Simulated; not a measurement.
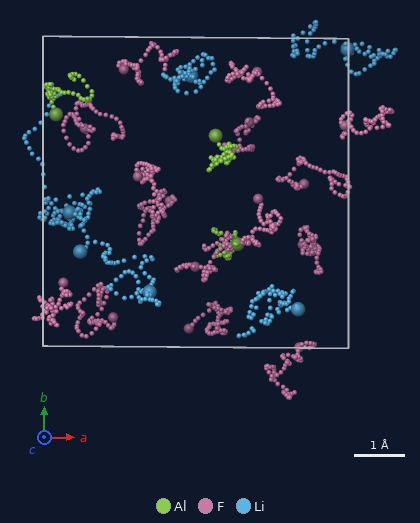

Molecular dynamics of an amorphous cell of composition Li$_{2}$AlF$_{5}$ (24 atoms in the cell), 375 fs long. Dots mark each atom's position at evenly spaced times, in the colour of its element; spheres stand at the starting positions. Seen along the c axis in the simulation cell.

All numbers below come from DFT PBE, scalar-relativistic, plane waves, PAW. Set-up: plane-wave cutoff 420 eV; k-point mesh 1 × 1 × 1; Fermi-Dirac smearing 0.164 eV; volume 0.96 times that of the reference cell; set temperature 1900 K; time step 1.5 fs.

Input
```yaml
crystal:
  lattice:
    - [6.191131, -0.022929, -0.191304]
    - [-0.022929, 6.265862, -0.012838]
    - [-0.191304, -0.012838, 6.242239]
  atoms:
    - { symbol: Al, position: [0.6365976215, 0.333726345, 0.4016727667] }
    - { symbol: Al, position: [0.0430360043, 0.7483256127, 0.656211004] }
    - { symbol: Al, position: [0.565229969, 0.6832191207, 0.998592942] }
    - { symbol: F, position: [0.7012282881, 0.8903803678, 0.838568276] }
    - { symbol: F, position: [0.6753465423, 0.7271982666, 0.2283923581] }
    - { symbol: F, position: [0.8546954053, 0.5299878146, 0.5588260949] }
    - { symbol: F, position: [0.3107014968, 0.5499956745, 0.8938133238] }
    - { symbol: F, position: [0.8388723934, 0.0020487679, 0.5209750639] }
    - { symbol: F, position: [0.8496913174, 0.3333254783, 0.2806187375] }
    - { symbol: F, position: [0.4774073543, 0.0601343112, 0.1076442266] }
    - { symbol: F, position: [0.137001391, 0.7036551107, 0.4355147017] }
    - { symbol: F, position: [0.066745713, 0.2050975948, 0.9460757272] }
    - { symbol: F, position: [0.7043615474, 0.4807327005, 0.8893138502] }
    - { symbol: F, position: [0.2645606845, 0.8953907534, 0.758456946] }
    - { symbol: F, position: [0.4145240197, 0.4715562647, 0.2783483742] }
    - { symbol: F, position: [0.9875759772, 0.7192390791, 0.9437517351] }
    - { symbol: F, position: [0.4982615884, 0.2597065154, 0.6294459768] }
    - { symbol: F, position: [0.2297498404, 0.0942220632, 0.3712641852] }
    - { symbol: Li, position: [0.0872834128, 0.4321379968, 0.1446824853] }
    - { symbol: Li, position: [0.4849916599, 0.8763338414, 0.3980467067] }
    - { symbol: Li, position: [0.122003134, 0.305855015, 0.5486195329] }
    - { symbol: Li, position: [0.8349463142, 0.1249168722, 0.8435661157] }
    - { symbol: Li, position: [0.9969139906, 0.9662855123, 0.1886120142] }
    - { symbol: Li, position: [0.3492342054, 0.1771204169, 0.8553448276] }
  symmetry: { detect: false }
basis:
  ecutwfc: 420
  xc_grid: 1
kpoints:
  mp_grid: { grid: [1, 1, 1], shift: [0.0, 0.0, 0.0] }
hamiltonian:
  xc: pbe
scf:
  occupations: { method: fermi_dirac, width: 0.1637 }
  lower_state_search: "off"
  convergence: { dr2_threshold: 1.0e-05 }
output:
  forces: true
  stress: true
md:
  timestep: 1.5
  n_steps: 250
  ensemble: nvt_langevin
  friction: 0.03
  temperature: 1900.0
  initial_velocities: maxwell_boltzmann
  seed: 6072
```

Launched with:
```bash
dft run input.yaml --threads 2 --pin off --max-ram 5120MiB --backend cpu --events-out ev --progress --plain --runs-dir out
```

What do the traces tell about the motion?

Answer. Root-mean-square distances from the starting positions over the second half, with the common drift of all atoms taken out: Li 1.29 Å, F 0.84 Å, Al 0.75 Å. That is a large part of the typical shortest distance between atoms in the first frame, about 1.8 Å and still growing: the atoms leave their places as in a liquid.

Limits of the set-up: the periodic images lie only 6.2 Å apart, so the values are limited by the cell's size.

Cost: 3.2 min on 2 threads of Arm Neoverse V1, with other jobs on the host, peak memory 0.36 GiB.
